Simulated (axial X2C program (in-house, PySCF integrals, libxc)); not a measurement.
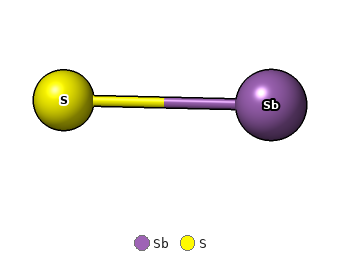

*The molecule at the reference distance of 2.214 Å.*

## Relativistic diatomic calculation for SbS

SbS, single determinant with M_S = 1/2 and |Λ| = 1. Computed at this level: PBE0, spin-free X2C-1e, Sb dyall-cv3z, S dyall-av3z (cores contracted) (axial X2C program (in-house, PySCF integrals, libxc)).

**The input**
```
{"zs": [51, 16], "q": 0, "bas": ["dyall-cv3z", "dyall-av3z"], "levels": ["PBE0", "HF", "BP86"], "cc": true, "r0": 2.27, "thr": -2.0, "nmax": 110, "npts": 10, "nst": 2, "ntry": 8}
```

The line is the task of a batch: nuclear charges, charge, bases, the levels to run, a first guess of the distance and further settings. This report covers PBE0 without spin-orbit coupling. The log is that of the reference distance 2.214 Å.

Hardware: 1 thread of Arm Neoverse V1, 24 GiB of memory available, shared host.

Launched within a batch (the task file carries these settings):
```bash
python <driver script> task.json out
```

**The program's output**
```
spin-free X2C-1e  PBE0
basis functions 186  fitting functions 967  grid points 5078
iter        total energy     max residual
   1      -6876.398167499     2.69e+00
   2      -6879.631640761     4.24e-02
   3      -6879.569067787     6.65e-02
   4      -6879.652270511     2.40e-02
   5      -6879.673110901     2.63e-03
   6      -6879.673275761     9.20e-04
   7      -6879.673279067     3.61e-04
   8      -6879.673282813     7.99e-05
   9      -6879.673283146     4.50e-05
  10      -6879.673283349     2.11e-05
  11      -6879.673283481     1.15e-05
  12      -6879.673283506     2.45e-06
  13      -6879.673283507     6.98e-07
converged
one-electron -9841.02412233  Coulomb 2963.79306445  exact exchange -48.61089703  xc functional -148.86683181  nuclear repulsion 195.03550321
```

**The points of the curve**

```tsv
R (Å)	E (hartree)	dipole (D; origin at the first atom, positive when the second is positive)	highest filled (eV)	lowest empty (eV)
1.926	−6879.620412	−1.29	−4.93	−3.21
2.015	−6879.651623	−1.64	−5.13	−3.41
2.081	−6879.664872	−1.91	−5.28	−3.56
2.148	−6879.671573	−2.16	−5.42	−3.70
2.214	−6879.673284	−2.40	−5.56	−3.84
2.292	−6879.670598	−2.67	−5.71	−3.99
2.369	−6879.664340	−2.91	−5.84	−4.13
2.469	−6879.653261	−3.09	−5.98	−4.23
2.590	−6879.638480	−3.09	−6.11	−4.22
2.768	−6879.617934	−3.11	−6.24	−4.15
```

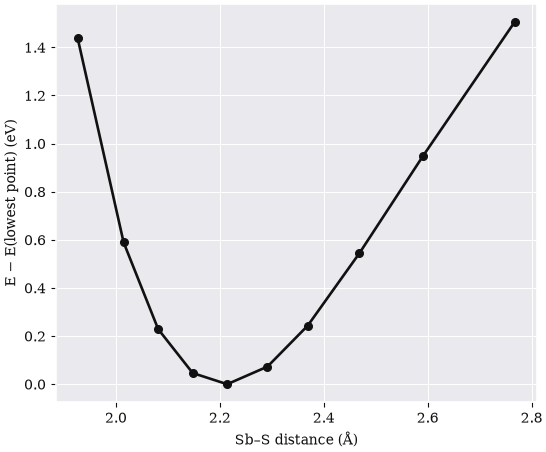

*Energy at 10 bond lengths, for one set of occupations held fixed; the line joins the points.*

A polynomial of degree 6 through 9 points gives rₑ = 2.208 Å, ωₑ = 505.9 cm⁻¹, ωₑxₑ = 1.6 cm⁻¹ and Bₑ = 0.1368 cm⁻¹. The minimum lies 3.48 eV below Sb + S, each computed as one determinant at the same level.

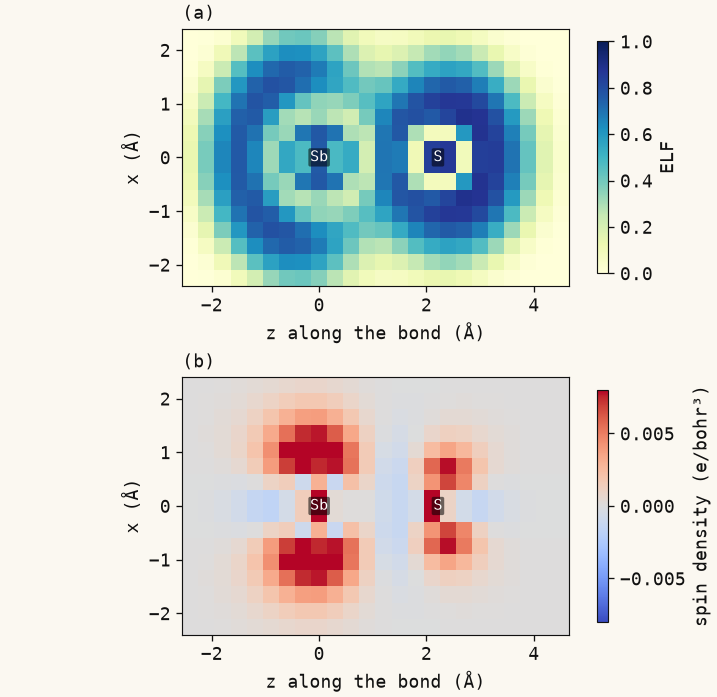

*(a) electron localisation function; (b) spin density, in a plane that holds the axis, at 2.21 Å, on points 0.3 Å apart (one half computed, the other mirrored); the structure near the nuclei is finer than these points.*

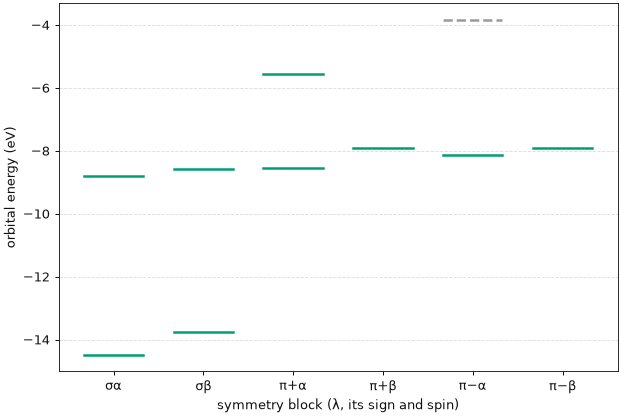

*Orbital energies near the frontier at 2.21 Å, filled (solid) and empty (dashed); a label such as π−α means λ = −1 and α spin.*

The highest filled orbital (π+α; 55 % Sb p, 28 % S p) lies at −5.56 eV, the lowest empty one (π−α; 55 % Sb p, 28 % S p) at −3.84 eV.

**Key numbers**

- outcome: converged
- bond length rₑ: 2.208 Å
- ωₑ: 505.9 cm⁻¹
- energy at the minimum: −6879.67330 hartree
- depth below the fragments: 3.48 eV
- largest ⟨S²⟩ along the curve: 1.47
- wall time: 5.9 s
- peak memory: 1.9 GiB

**Remarks**

⟨S²⟩ reaches 1.47 where a pure state of this multiplicity has 0.75, so the determinant is spin-contaminated.
